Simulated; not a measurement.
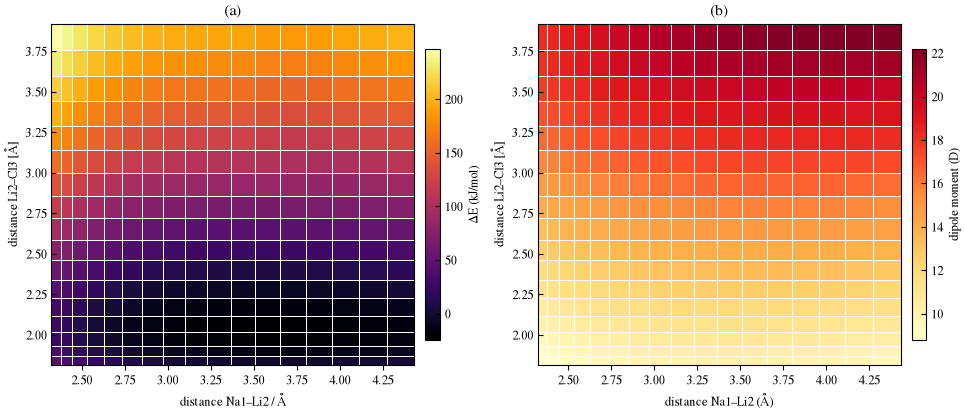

The system Na + LiCl, spin multiplicity 2. Coordinates scanned: (1) distance Na1–Li2; (2) distance Li2–Cl3. Nothing is relaxed (the angle Na1–Li2–Cl3 is fixed at 160 degrees). The scan uses a 17 × 17 grid. Energies: kJ/mol, counted from Na far from the relaxed LiCl (each part in its own basis). The D4 coefficients can switch as the alkali atoms part, which puts small steps into the map. All numbers below come from an electronic-structure code, UKS PBE0-D4/def2-TZVPD.

Panel (a) is the energy; panel (b) is the computed dipole moment, in D.

The picture shows one coloured cell a grid point.

How does the dipole moment vary over the map, and what is it at the lowest grid point?

Answer. Leaving out the highest fifth of the energies, it runs from 8.8 D at distance Na1–Li2 = 2.352 Å, distance Li2–Cl3 = 1.840 Å to 20.3 D at distance Na1–Li2 = 3.879 Å, distance Li2–Cl3 = 3.521 Å. At the lowest grid point, distance Na1–Li2 = 3.581 Å, distance Li2–Cl3 = 2.067 Å, it is 11.4 D.

The run behind this (3 atoms in its input) took 66 min on one thread of Arm Neoverse N1. Command: `dft run input.yaml --threads 1 --pin off --max-ram 2560MiB --backend cpu --events-out ev --progress --plain --runs-dir out`. The host was shared, and the program was a development build.
